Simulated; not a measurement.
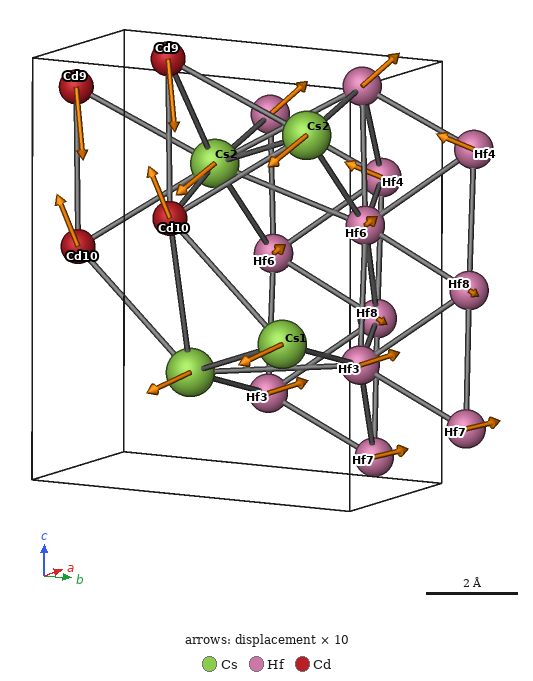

This is a relaxation of crystalline CsHf3Cd (a generated structure, set up in P1) (coarse preliminary run). The starting structure is drawn; orange arrows show the displacements (the part carried along by the change of the cell is left out), magnified 10 times.

The picture is a ball-and-stick view of the cell of the calculation, repeated 2 × 1 × 1 with one cell outlined, seen from a free direction.

All numbers below come from DFT PBE, scalar-relativistic, plane waves, PAW.

The input:
```yaml
crystal:
  lattice:
    - [-3.8678968064, 0.0012278629, -0.0398285008]
    - [-0.0020458538, 8.2998334543, -0.0551689809]
    - [0.0725605202, 0.0851914074, -9.5354038965]
  atoms:
    - { symbol: Cs, position: [0.5504431813, 0.3390352517, 0.2434024226] }
    - { symbol: Cs, position: [0.5489744964, 0.4152671394, 0.744521721] }
    - { symbol: Hf, position: [0.048791378, 0.729183434, 0.2567239862] }
    - { symbol: Hf, position: [0.5560063955, 0.9393051637, 0.7498652968] }
    - { symbol: Hf, position: [0.0475794359, 0.734573173, 0.9182210061] }
    - { symbol: Hf, position: [0.0509729808, 0.7442488106, 0.5889044018] }
    - { symbol: Hf, position: [0.5485454156, 0.9184239153, 0.0865146107] }
    - { symbol: Hf, position: [0.5492775506, 0.9270691476, 0.4151616985] }
    - { symbol: Cd, position: [0.05265623, 0.1224389505, 0.9369991199] }
    - { symbol: Cd, position: [0.0467529359, 0.1304550143, 0.5596857364] }
basis:
  ecutwfc: 420
kpoints:
  mp_grid: { grid: [4, 2, 2] }
hamiltonian:
  xc: pbe
scf:
  occupations: { method: gaussian, width: 0.1 }
  lower_state_search: "off"
output:
  forces: true
  stress: true
  eigenvalues: true
relax:
  adjacent_minimum: "off"
  f_tol: 0.04
  max_steps: 70
  cell: { stress_tol: 0.4 }
```

Command:
```bash
dft run input.yaml --threads 1 --pin off --max-ram 2560MiB --backend cpu --events-out ev --progress --plain --runs-dir out
```

Q: What did the optimiser do to the structure, and how much energy did it gain?

A: The largest move relative to the cell is that of Cd9, 0.17 Å roughly along −c. By element the largest moves are Cd 0.17 Å, Cs 0.13 Å, Hf 0.12 Å. Cell: a 3.868 → 3.277 Å (−15.3 %), b 8.300 → 10.700 Å (+28.9 %), c 9.536 → 9.400 Å (−1.4 %), α 89.1° → 88.0°, β 89.8° → 90.0°. Volume +7.6 %. Among the contacts that change: Cs2–Hf4 3.950 → 5.077 Å, Cs1–Hf3 3.774 → 4.700 Å, Hf5–Cd9 3.227 → 4.084 Å, Hf6–Cd10 3.213 → 4.034 Å. Among the angles between lasting bonds that change: Hf7–Hf3–Hf8 114.4° → 95.7°, Hf4–Hf5–Hf7 114.8° → 97.7°, Hf4–Hf5–Hf7 114.5° → 97.8°. The space group stays P1 (No. 1). After 11 accepted moves (13 points after the start) the energy has fallen by 272 meV per atom. Largest force component: 0.31 eV/Å at the start, 0.017 eV/Å at the end. Pressure: 1.71 GPa at the start and −0.05 GPa at the end. The SCF was repeated twice at an unchanged geometry on a basis and grid sized afresh for the cell, which shifted the energy by 13.0 meV per atom at most. Cost: 4.5 min on 1 thread of Intel(R) Xeon(R) 6975P-C (Granite Rapids), with other jobs on the host, peak memory 0.92 GiB.

Limits of the set-up: the k-point mesh is coarse for a cell with partly filled bands.
